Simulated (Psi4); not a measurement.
# SnO (tin(ii) oxide): CCSD/def2-SV(P) (core potential, sweep point 1)

What is the vertical singlet–triplet gap of SnO (tin(ii) oxide) at CCSD/def2-SV(P) (core potential, sweep point 1)? 

The results are computed with Psi4 1.11.

## (1) Starting point

The species is SnO (2 atoms), meant as a singlet with charge 0. As SMILES, `[O]=[Sn]`. Geometry: relaxed at PBE0-D4/def2-TZVP.

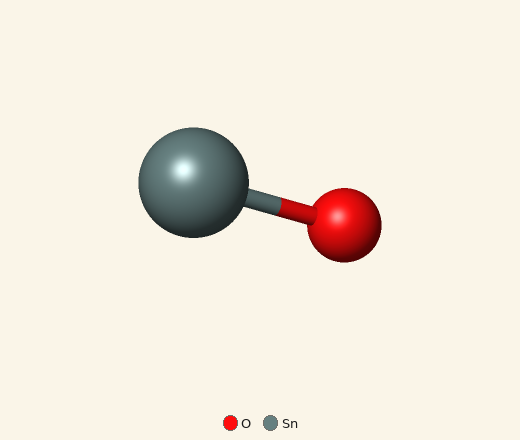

The structure, seen from a chosen angle (oxygen red, tin teal).

## (2) A single-point energy at CCSD/def2-SV(P) (core potential, sweep point 1)

Input file osn.inp:

```
memory 1600 mb

molecule system {
  O      0.00000000     0.00000000    -0.01337926
  Sn     0.00000000     0.00000000     3.42165150
  units au
  symmetry c1
}

set globals {
  basis def2-SV(P)
  puream true
  scf_type pk
  num_frozen_docc 5
}

energy_value = energy('ccsd')
```

On the command line:

```sh
$ psi4 -n 1 osn.inp osn.out
```

osn.out:

```text
[...]
    !!!  WARNING: ECP capability is in beta. Please check occupations closely.  !!!
[...]
  Running in c1 symmetry.
[...]
  Nuclear repulsion =   51.236804645091453
[...]
  Multiplicity = 1
[...]
  Nalpha       = 15
  Nbeta        = 15
[...]
    Number of basis functions: 40
[...]
   @RHF iter   1:  -287.79770058390307   -1.95186e+00   1.91551e-02 DIIS/ADIIS
[...]
   @RHF iter  12:  -288.10356794225544   -1.02318e-12   2.50608e-09 DIIS
[...]
    Orbital Energies [Eh]
    ---------------------
    Doubly Occupied:
       1A    -20.491413     2A     -5.882466     3A     -4.073163
       4A     -4.073163     5A     -4.062642     6A     -1.356847
       7A     -1.342065     8A     -1.342065     9A     -1.331392
      10A     -1.331392    11A     -1.125707    12A     -0.551785
      13A     -0.398658    14A     -0.398658    15A     -0.379897
[...]
  @RHF Final Energy:  -288.10356794225544
   => Energetics <=
    Nuclear Repulsion Energy =             51.2368046450914534
    One-Electron Energy =                -582.3981266172065716
    Two-Electron Energy =                 243.0577540298597512
    Total Energy =                       -288.1035679422553812
[...]
 Multipole Moments:
 ------------------------------------------------------------------------------------
     Multipole            Electronic (a.u.)      Nuclear  (a.u.)        Total (a.u.)
 ------------------------------------------------------------------------------------
 L = 1.  Multiply by 2.5417464519 to convert [e a0] to [Debye]
 Dipole X            :          0.0000000            0.0000000            0.0000000
 Dipole Y            :          0.0000000            0.0000000            0.0000000
 Dipole Z            :         17.2937658          -15.3512859            1.9424799
 Magnitude           :                                                    1.9424799
[...]
      * MP2 total energy                      = -288.411613286379350
[...]
      * CCSD total energy                     = -288.404644400941493
[...]
```

Wall time 4.8 s (1 thread of Intel Xeon at 2.70GHz, shared host); peak memory 0.21 GiB.

## (3) The triplet

Input file input.dat:

```
memory 1.6 GB

molecule {
  0 3
  O      0.00000000     0.00000000    -0.01337926
  Sn     0.00000000     0.00000000     3.42165150
  units bohr
  symmetry c1
}

set globals {
  basis def2-SV(P)
  reference uhf
  puream true
  scf_type pk
  num_frozen_docc 5
  maxiter 100
}

energy_value, wavefunction = energy("ccsd", return_wfn=True)
```

On the command line:

```sh
$ psi4 input.dat output.dat -n 1
```

output.dat:

```text
[...]
    !!!  WARNING: ECP capability is in beta. Please check occupations closely.  !!!
[...]
  Running in c1 symmetry.
[...]
  Nuclear repulsion =   51.236804645091453
[...]
  Multiplicity = 3
[...]
  Nalpha       = 16
  Nbeta        = 14
[...]
    Number of basis functions: 40
[...]
   @UHF iter   1:  -287.66354048782222   -1.81770e+00   1.89793e-02 DIIS/ADIIS
[...]
   @UHF iter  22:  -288.04284102191900    1.07434e-11   5.08270e-09 DIIS
[...]
   @S^2 Observed:                2.029516072E+00
[...]
    Orbital Energies [Eh]
    ---------------------
    Alpha Occupied:
       1A    -20.572351     2A     -5.884121     3A     -4.074485
       4A     -4.072009     5A     -4.067930     6A     -1.398868
       7A     -1.342107     8A     -1.334079     9A     -1.333518
      10A     -1.333475    11A     -1.239682    12A     -0.680267
      13A     -0.544199    14A     -0.518776    15A     -0.473203
      16A     -0.247303
    Alpha Virtual:
      17A      0.008035    18A      0.112353    19A      0.259344
      20A      0.343168    21A      0.362017    22A      0.439469
      23A      0.471203    24A      0.473249    25A      0.536448
[...]
  @UHF Final Energy:  -288.04284102191900
   => Energetics <=
    Nuclear Repulsion Energy =             51.2368046450914534
    One-Electron Energy =                -581.6543816996153282
    Two-Electron Energy =                 242.3747360326049147
    Total Energy =                       -288.0428410219190027
  UHF NO Occupations:
  HONO-2 :   14  A 1.9903255
  HONO-1 :   15  A 1.0000000
[...]
 Multipole Moments:
 ------------------------------------------------------------------------------------
     Multipole            Electronic (a.u.)      Nuclear  (a.u.)        Total (a.u.)
 ------------------------------------------------------------------------------------
 L = 1.  Multiply by 2.5417464519 to convert [e a0] to [Debye]
 Dipole X            :          0.0000003            0.0000000            0.0000003
 Dipole Y            :          0.0000001            0.0000000            0.0000001
 Dipole Z            :         16.4030967          -15.3512859            1.0518108
 Magnitude           :                                                    1.0518108
[...]
      * MP2 total energy                      = -288.264935840935834
[...]
      * CCSD total energy                     = -288.293528714891636
[...]
```

It took 7.2 s on 1 thread of Intel Xeon at 2.70GHz, shared host; peak memory 0.21 GiB.

## (4) Outcome

At CCSD/def2-SV(P) (core potential, sweep point 1), 5 core orbitals frozen:

| quantity | value |
| --- | --- |
| singlet: total energy | -288.40464 Eh |
| singlet: HOMO energy (Hartree–Fock orbitals) | -10.34 eV |
| singlet: LUMO energy (Hartree–Fock orbitals) | 0.62 eV |
| singlet: HOMO–LUMO gap (Hartree–Fock orbitals) | 10.95 eV |
| singlet: correlation energy (5 core orbitals frozen) | -301.1 mEh |
| singlet: T1 diagnostic | 0.034 |
| triplet: total energy | -288.29353 Eh |
| triplet: HOMO energy (Hartree–Fock orbitals) (highest over α and β) | -6.73 eV |
| triplet: LUMO energy (Hartree–Fock orbitals) (lowest over α and β) | 0.22 eV |
| triplet: correlation energy (5 core orbitals frozen) | -250.7 mEh |
| triplet: ⟨S²⟩ of the reference determinant | 2.030 |
| triplet: T1 diagnostic | 0.061 |
| vertical energy of the triplet above the singlet | 3.024 eV |

What this shows: At this shape the triplet lies 3.02 eV (292 kJ/mol) above the singlet. The T1 diagnostic (singlet) of 0.034 is above the customary mark for such species, so a single reference may not serve. The T1 diagnostic (triplet) of 0.061 is above the customary mark for such species, so a single reference may not serve.
